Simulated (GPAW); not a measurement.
# 1T-PtSeTe monolayer: work function by functional and basis, part 2 of 2

How far do functional and basis move the work function of 1T-PtSeTe monolayer? Where a layer proves gapped, the work function hangs on where the smearing puts the Fermi level, and the band edges take its place.

GPAW 26.7.0; GPAW, PAW setups; layer in a repeated cell with vacuum, relaxation of atoms and in-plane cell (the session's first sound run).

So far, upper work function (eV): step 3 (plane waves, PBE) 5.15; step 4 (RPBE) 5.06; step 5 (LDA) 5.42.

## (6) Self-consistent run: xc = "revPBE"

Level of this step: GPAW, PAW setups; slab in vacuum (GPAW).

The same geometry under revPBE, to see how far the functional moves the levels against the vacuum.

run.py

```python
import json
import numpy as np
from ase import Atoms
from gpaw import GPAW, PW

slab = Atoms(
    ['Te', 'Pt', 'Se'],
    positions=[
        [1.94386, 1.12229, 8.00000],
        [-0.00000, -0.00000, 9.40123],
        [-0.00000, 2.24458, 10.69668]],
    cell=[[3.88772, 0.0, 0.0], [-1.94386, 3.36687, 0.0], [0.0, 0.0, 18.6967]],
    pbc=[True, True, False])

slab.calc = GPAW(mode=PW(400), xc='revPBE', kpts={'size': (9, 9, 1), 'gamma': True},
                 occupations={'name': 'fermi-dirac', 'width': 0.05}, nbands='160%',
                 convergence={'density': 1e-05}, maxiter=200,
                 poissonsolver={'dipolelayer': 'xy'},
                 symmetry={'tolerance': 1e-3}, txt='slab.txt')
result = {}
energy = slab.get_potential_energy()
fermi = slab.calc.get_fermi_level()
v = slab.calc.get_electrostatic_potential().mean((0, 1)) - fermi
n = slab.calc.get_pseudo_density().mean((0, 1))
L = slab.cell[2, 2]
z = np.arange(len(v)) * L / len(v)
low, high = slab.positions[:, 2].min(), slab.positions[:, 2].max()
below, above = np.interp([low - 5.8, high + 5.8], z, v)
slopes = [np.interp(x, z, np.gradient(v, z)) for x in (low - 5.8, high + 5.8)]
eps = np.array([[slab.calc.get_eigenvalues(k, s) for k in range(len(slab.calc.get_ibz_k_points()))]
                for s in range(slab.calc.get_number_of_spins())]) - fermi
top, bottom = eps[eps < 0].max(), eps[eps > 0].min()
dipole = slab.get_dipole_moment()[2]
print(f'energy {energy:.4f} eV, Fermi level {fermi:.4f} eV, dipole {dipole:.5f} e A')
print(f'potential 5.8 A off the faces, from the Fermi level: lower {below:.4f} eV, upper {above:.4f} eV')
print(f'slope of the potential there: lower {slopes[0]:.5f}, upper {slopes[1]:.5f} eV/A')
print(f'nearest levels on the mesh: {top:.4f} and {bottom:.4f} eV')
print('magnetic moment', round(slab.get_magnetic_moment(), 3))
result.update(energy=energy, fermi=fermi, dipole=dipole, below=below, above=above, slopes=slopes, edges=[top, bottom],
              z=z.tolist(), v=v.tolist(), n=n.tolist(), positions=slab.positions.tolist(),
              forces=slab.get_forces(apply_constraint=False).tolist(), moments=slab.get_magnetic_moments().tolist())
json.dump(result, open('result.json', 'w'))
```

Launch:

```bash
$ OMP_NUM_THREADS=1 OPENBLAS_NUM_THREADS=1 python run.py
```

Output:

```text
energy -13.1024 eV, Fermi level -1.1105 eV, dipole -0.05716 e A
potential 5.8 A off the faces, from the Fermi level: lower 4.2628 eV, upper 5.0498 eV
slope of the potential there: lower -0.00008, upper -0.00008 eV/A
nearest levels on the mesh: -0.5036 and 0.5384 eV
magnetic moment 0.0
```

Wall time 33 s (1 thread of Arm Neoverse V1, shared host); peak memory 0.2 GiB.

Numbers from this step:

```yaml
dipole_along_the_normal: -0.05716 e·Å
levels_nearest_the_fermi_level_on_the_mesh: -0.5036, 0.5384 eV from the Fermi level
upper_work_function: 5.050 eV
lower_work_function: 4.263 eV
upper_ionisation_energy: 5.553 eV
```

The electrostatic potential energy of an electron (without an applied field's), less the Fermi level, planar mean by z:

```
z (Å)  electrostatic potential energy of an electron (without an applied field's), less the Fermi level, planar mean (eV)
    0                                                                                                                4.66
    2                                                                                                                4.26
    4                                                                                                                4.26
    6                                                                                                                4.02
    8                                                                                                               -17.3
   10                                                                                                               -7.31
   12                                                                                                                4.17
   14                                                                                                                5.05
   16                                                                                                                5.05
   18                                                                                                                5.05
```

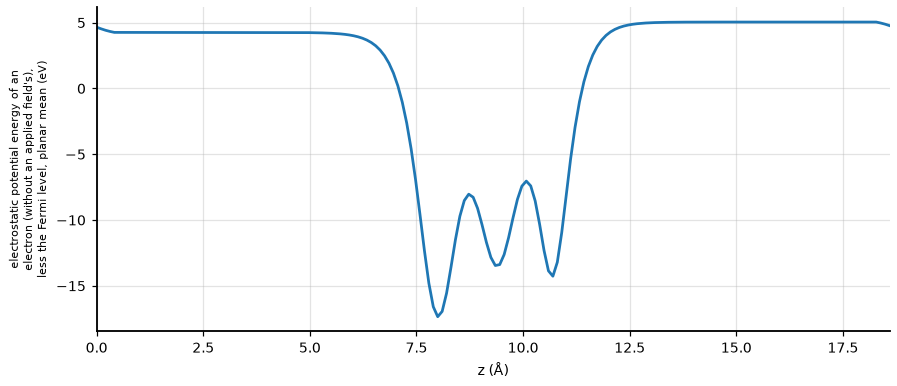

Electrostatic potential energy of an electron (without an applied field's), less the Fermi level, planar mean against z.

The highest filled level lies 0.504 eV under the Fermi level, so the ionisation energy from the upper face is 5.050 + 0.504 = 5.553 eV, against 5.643 eV in the base run.

## (7) OptPBE vdW: xc = "optPBE-vdW"

The same geometry under optPBE-vdW, to see how far the functional moves the levels against the vacuum (the van der Waals functionals take revPBE setups).

run.py: that of step 6 with these lines changed.

```diff
@@ -14,3 +14,3 @@
 
-slab.calc = GPAW(mode=PW(400), xc='revPBE', kpts={'size': (9, 9, 1), 'gamma': True},
+slab.calc = GPAW(mode=PW(400), xc='optPBE-vdW', kpts={'size': (9, 9, 1), 'gamma': True},
                  occupations={'name': 'fermi-dirac', 'width': 0.05}, nbands='160%',
```

Output:

```text
energy -57.1590 eV, Fermi level -1.3879 eV, dipole -0.05787 e A
potential 5.8 A off the faces, from the Fermi level: lower 4.6043 eV, upper 5.4011 eV
slope of the potential there: lower -0.00010, upper -0.00007 eV/A
nearest levels on the mesh: -0.4684 and 0.5026 eV
magnetic moment 0.0
```

Wall time 43 s (1 thread); peak memory 0.35 GiB.

Numbers from this step:

```
dipole along the normal                    : -0.05787 e·Å
levels nearest the Fermi level on the mesh : -0.4684, 0.5026 eV from the Fermi level
upper work function                        : 5.401 eV
lower work function                        : 4.604 eV
upper ionisation energy                    : 5.869 eV
```

The highest filled level lies 0.468 eV under the Fermi level, so the ionisation energy from the upper face is 5.401 + 0.468 = 5.869 eV, against 5.643 eV in the base run.

## (8) Self-consistent run: xc = "vdW-DF2"

The same geometry under vdW-DF2, to see how far the functional moves the levels against the vacuum (the van der Waals functionals take revPBE setups).

run.py: that of step 7 with these lines changed.

```diff
@@ -14,3 +14,3 @@
 
-slab.calc = GPAW(mode=PW(400), xc='optPBE-vdW', kpts={'size': (9, 9, 1), 'gamma': True},
+slab.calc = GPAW(mode=PW(400), xc='vdW-DF2', kpts={'size': (9, 9, 1), 'gamma': True},
                  occupations={'name': 'fermi-dirac', 'width': 0.05}, nbands='160%',
```

Output:

```text
energy -340.8393 eV, Fermi level -1.4627 eV, dipole -0.05885 e A
potential 5.8 A off the faces, from the Fermi level: lower 4.7521 eV, upper 5.5624 eV
slope of the potential there: lower -0.00030, upper 0.00003 eV/A
nearest levels on the mesh: -0.4572 and 0.4903 eV
magnetic moment 0.0
```

Run time: 41 s. Hardware: 1 thread; peak memory 0.35 GiB.

This step gave:

| Quantity | Value |
| --- | --- |
| dipole along the normal | -0.05885 e·Å |
| levels nearest the Fermi level on the mesh | -0.4572, 0.4903 eV from the Fermi level |
| upper work function | 5.562 eV |
| lower work function | 4.752 eV |
| upper ionisation energy | 6.020 eV |

The highest filled level lies 0.457 eV under the Fermi level, so the ionisation energy from the upper face is 5.562 + 0.457 = 6.020 eV, against 5.643 eV in the base run.

## (9) Real-space grid: mode = "fd"

A real-space grid is a second complete basis, so it checks the plane-wave result.

run.py: that of step 8 with these lines changed.

```diff
@@ -3,3 +3,3 @@
 from ase import Atoms
-from gpaw import GPAW, PW
+from gpaw import GPAW
 
@@ -14,3 +14,3 @@
 
-slab.calc = GPAW(mode=PW(400), xc='vdW-DF2', kpts={'size': (9, 9, 1), 'gamma': True},
+slab.calc = GPAW(mode='fd', h=0.18, xc='PBE', kpts={'size': (9, 9, 1), 'gamma': True},
                  occupations={'name': 'fermi-dirac', 'width': 0.05}, nbands='160%',
```

Output:

```text
energy -14.1826 eV, Fermi level -4.7639 eV, dipole -0.05635 e A
potential 5.8 A off the faces, from the Fermi level: lower 4.3745 eV, upper 5.1532 eV
slope of the potential there: lower -0.00004, upper 0.00001 eV/A
nearest levels on the mesh: -0.4893 and 0.5221 eV
magnetic moment 0.0
```

Run time: 97 s. Hardware: 1 thread; peak memory 0.5 GiB.

This step gave:

* dipole along the normal: -0.05635 e·Å
* levels nearest the Fermi level on the mesh: -0.4893, 0.5221 eV from the Fermi level
* upper work function: 5.153 eV
* lower work function: 4.375 eV
* upper ionisation energy: 5.642 eV

Electrostatic potential energy of an electron (without an applied field's), less the Fermi level, planar mean against z:

```
z (Å)  electrostatic potential energy of an electron (without an applied field's), less the Fermi level, planar mean (eV)
    0                                                                                                                4.76
    1                                                                                                                4.37
    2                                                                                                                4.37
    3                                                                                                                4.37
    4                                                                                                                4.37
    5                                                                                                                4.36
    6                                                                                                                4.13
    7                                                                                                               0.906
    8                                                                                                               -17.3
    9                                                                                                               -9.81
   10                                                                                                               -7.22
   11                                                                                                               -8.33
   12                                                                                                                4.27
   13                                                                                                                5.10
   14                                                                                                                5.15
   15                                                                                                                5.15
   16                                                                                                                5.15
   17                                                                                                                5.15
   18                                                                                                                5.15
```

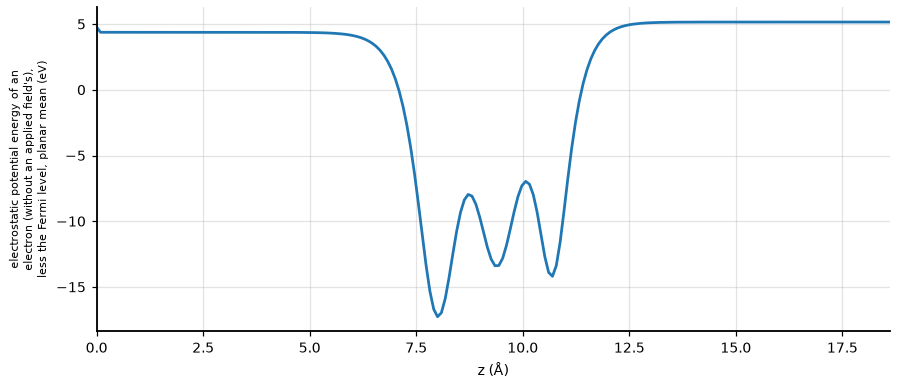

Electrostatic potential energy of an electron (without an applied field's), less the Fermi level, planar mean against z.

The highest filled level lies 0.489 eV under the Fermi level, so the ionisation energy from the upper face is 5.153 + 0.489 = 5.642 eV, against 5.643 eV in the base run.

## (10) Atomic orbitals: mode = "lcao"

Atom-centred orbitals end a few angstrom from the surface, which tests how much the density's tail matters.

run.py: that of step 9 with these lines changed.

```diff
@@ -14,4 +14,4 @@
 
-slab.calc = GPAW(mode='fd', h=0.18, xc='PBE', kpts={'size': (9, 9, 1), 'gamma': True},
-                 occupations={'name': 'fermi-dirac', 'width': 0.05}, nbands='160%',
+slab.calc = GPAW(mode='lcao', basis='dzp', h=0.18, xc='PBE', kpts={'size': (9, 9, 1), 'gamma': True},
+                 occupations={'name': 'fermi-dirac', 'width': 0.05}, nbands='120%',
                  convergence={'density': 1e-05}, maxiter=200,
```

Output:

```text
energy -12.9649 eV, Fermi level -4.6492 eV, dipole -0.06695 e A
potential 5.8 A off the faces, from the Fermi level: lower 4.1867 eV, upper 5.1118 eV
slope of the potential there: lower 0.00000, upper 0.00000 eV/A
nearest levels on the mesh: -0.5061 and 0.5362 eV
magnetic moment 0.0
```

The job ended after 48 s (1 thread; peak memory 0.31 GiB).

This step gave:

| Quantity | Value |
| --- | --- |
| dipole along the normal | -0.06695 e·Å |
| levels nearest the Fermi level on the mesh | -0.5061, 0.5362 eV from the Fermi level |
| upper work function | 5.112 eV |
| lower work function | 4.187 eV |
| upper ionisation energy | 5.618 eV |

The highest filled level lies 0.506 eV under the Fermi level, so the ionisation energy from the upper face is 5.112 + 0.506 = 5.618 eV, against 5.643 eV in the base run.

## (11) All levels side by side

Times are for 1 thread of Arm Neoverse V1, shared host. The runs compared:

```
no.         run  upper ionisation energy (eV)  time  memory (GiB)
  1          pw                         5.643  32 s           0.2
  2        RPBE                         5.560  34 s           0.2
  3         LDA                         5.882  30 s           0.2
  4      revPBE                         5.553  33 s           0.2
  5  optPBE vdW                         5.869  43 s          0.35
  6     vdW DF2                         6.020  41 s          0.35
  7          fd                         5.642  97 s           0.5
  8        lcao                         5.618  48 s          0.31
```

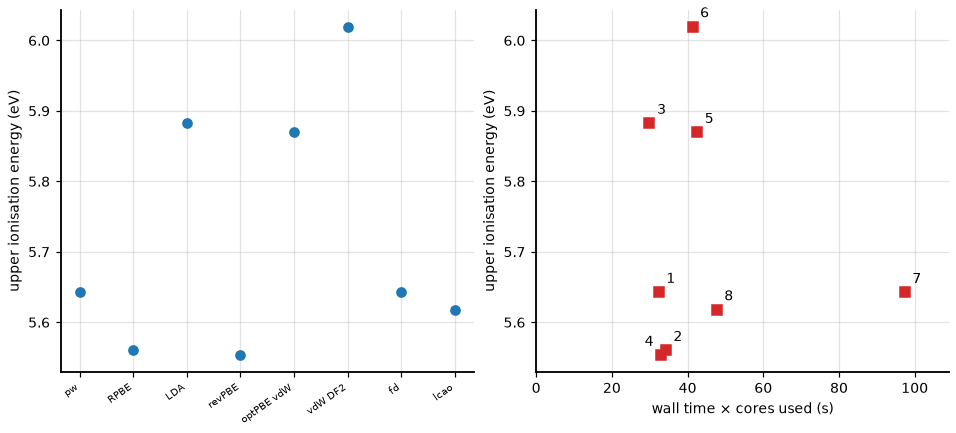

The series as plots; the last panel sets the first result against cost, with the runs numbered as in the table.

## (12) Side by side

Results and costs are gathered.

This step: comparison of work functions, dipole and cost (GPAW 26.7.0).

Ladder, by row:

```
      step  code  work function, upper (eV)  work function, lower (eV)  dipole (e Å)  wall time (s)  peak memory (GiB)  threads
        pw  GPAW                      5.153                      4.373      -0.05668          32.36                0.2        1
      RPBE  GPAW                      5.056                      4.263      -0.05756          34.23                0.2        1
       LDA  GPAW                      5.415                      4.645      -0.05594          29.93                0.2        1
    revPBE  GPAW                       5.05                      4.263      -0.05716          33.05                0.2        1
optPBE-vdW  GPAW                      5.401                      4.604      -0.05787          42.51               0.35        1
   vdW-DF2  GPAW                      5.562                      4.752      -0.05885           41.3               0.35        1
        fd  GPAW                      5.153                      4.375      -0.05635          97.36                0.5        1
      lcao  GPAW                      5.112                      4.187      -0.06695          47.68               0.31        1
```

## (13) A changed run

One more run, with changed settings.

This step: GPAW, PAW setups; slab in vacuum (GPAW 26.7.0).

run.py: that of step 10 with these lines changed.

```diff
@@ -3,3 +3,3 @@
 from ase import Atoms
-from gpaw import GPAW
+from gpaw import GPAW, PW
 
@@ -14,5 +14,5 @@
 
-slab.calc = GPAW(mode='lcao', basis='dzp', h=0.18, xc='PBE', kpts={'size': (9, 9, 1), 'gamma': True},
-                 occupations={'name': 'fermi-dirac', 'width': 0.05}, nbands='120%',
-                 convergence={'density': 1e-05}, maxiter=200,
+slab.calc = GPAW(mode=PW(400), xc='PBE', kpts={'size': (1, 1, 1), 'gamma': True},
+                 occupations={'name': 'fermi-dirac', 'width': 0.05}, nbands='160%',
+                 convergence={'density': 1e-05}, maxiter=75,
                  poissonsolver={'dipolelayer': 'xy'},
```

Output:

```text
energy -7.3897 eV, Fermi level -1.1582 eV, dipole -0.07675 e A
potential 5.8 A off the faces, from the Fermi level: lower 4.6168 eV, upper 5.6747 eV
slope of the potential there: lower -0.00013, upper -0.00008 eV/A
nearest levels on the mesh: -1.1798 and 1.1822 eV
magnetic moment 0.0
```

Elapsed: 4.8 s, on 1 thread; peak memory 0.17 GiB.

The run finished. A setting was moved off its sound value on purpose, so it serves as a test and not as the result.

The fault put into the input: one k-point (kpts = [1, 1]).

The two runs compared:

```
                     quantity   this run  sound run  difference
dipole along the normal (e·Å)  -0.076747  -0.056684     -0.0201
     upper work function (eV)     5.6747     5.1531       0.522
     lower work function (eV)     4.6168     4.3727       0.244
 upper ionisation energy (eV)     6.8545     5.6428        1.21
```

One result that differs is the dipole along the normal, -0.0767 e·Å against -0.0567 e·Å.

## (14) Results

| Property | Result |
| --- | --- |
| work function, upper and lower face (Fermi level placed in the gap by the smearing) | 5.153 and 4.373 eV |
| ionisation energy from the upper face (highest filled level on the mesh) | 5.64 eV |
| electron affinity from the upper face (lowest empty Kohn-Sham level on the mesh) | 4.63 eV |
| dipole along the normal | -0.0567 e Å |

With plane waves and PBE the ionisation energy from the upper face is 5.64 eV and the Kohn-Sham electron affinity 4.63 eV. The two faces differ by 0.78 eV, the step that the slab's dipole makes (e p/(ε0 A) gives 0.78 eV), so the dipole layer is needed. The levels nearest the Fermi level on the mesh lie 1.01 eV apart, so the slab is gapped there: the smearing puts the Fermi level inside the gap, and from either face the ionisation energy is the work function plus 0.49 eV. Both are Kohn-Sham levels on the mesh, and semilocal gaps are too small, so the affinity tends to come out too large and the ionisation energy too small. Work functions of a gapped slab move with the place of the Fermi level in the gap; over the runs without a planted fault the highest filled level on the mesh lies 5.55 (revPBE) to 6.02 eV (vdW-DF2) under the upper vacuum level. With elements this heavy, spin-orbit coupling can move band edges by tenths of an eV. The relaxation of atoms and cell ran in a fully periodic cell without the dipole layer, so the atoms of this polar layer felt a small spurious field. The layer's cell and atoms come from the relaxation; spin-orbit coupling and temperature are left out.

[Logs are printed without paths, hosts, clocks, repeated set-up lines and the standing remarks that a program may print on its own settings, such as how far it seeks lower states.]

[Hosts, paths, dates, database ids (printed as entryN), source tags and the programs' standing remarks are cut or masked in the printed files.]
